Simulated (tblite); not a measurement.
# C6H12SSi2: the cost of one run

Programs: PySCF 2.14.0 with density-fitted response routines of our own, and tblite 0.8.0. All values are computed, except where a source is named. Atoms count from 0 throughout.

## Step 1: The starting structure

21 atoms, charge 0, multiplicity 1; geometry from: MMFF94s geometry. This is the first candidate.

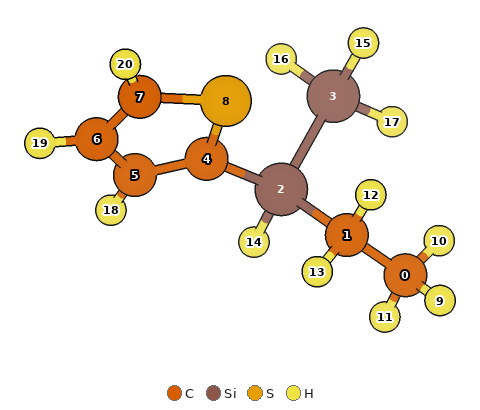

The starting geometry (carbon orange, silicon brown, sulfur amber, hydrogen yellow), atoms numbered.

## Step 2: GFN2-xTB relaxation, isomer A, conformer 1

What the job is given:

```
{"job": {"xc": "GFN2-xTB", "basis": "xTB", "kind": "relax"}, "charge": 0, "multiplicity": 1}
C     -2.757600     1.090600    -1.154500
C     -1.278900     1.066900    -0.853700
Si    -0.633400    -0.504600    -0.029000
Si    -1.417500    -0.684100     2.121200
C      1.228500    -0.410300    -0.063400
C      2.179400    -1.235700    -0.645200
C      3.513800    -0.769000    -0.422700
C      3.544200     0.397300     0.317100
S      1.974300     0.923400     0.728800
H     -3.031800     2.033600    -1.644100
H     -3.371900     1.015000    -0.244100
H     -3.057400     0.269400    -1.818100
H     -1.037400     1.926200    -0.201700
H     -0.725900     1.205300    -1.787900
H     -1.066700    -1.671100    -0.839500
H     -1.034400     0.493700     2.956500
H     -0.885400    -1.915500     2.786900
H     -2.904100    -0.781700     2.128500
H      1.941200    -2.131200    -1.192300
H      4.410900    -1.267400    -0.772300
H      4.401100     0.966000     0.629000
```

The run is started by

```
$ OMP_NUM_THREADS=1 python ens_run.py task.json out
```

One launch serves the whole session.

**Question.** How long does this first job take on 1 thread of Arm Neoverse V1, shared host?

About 2.4 s.
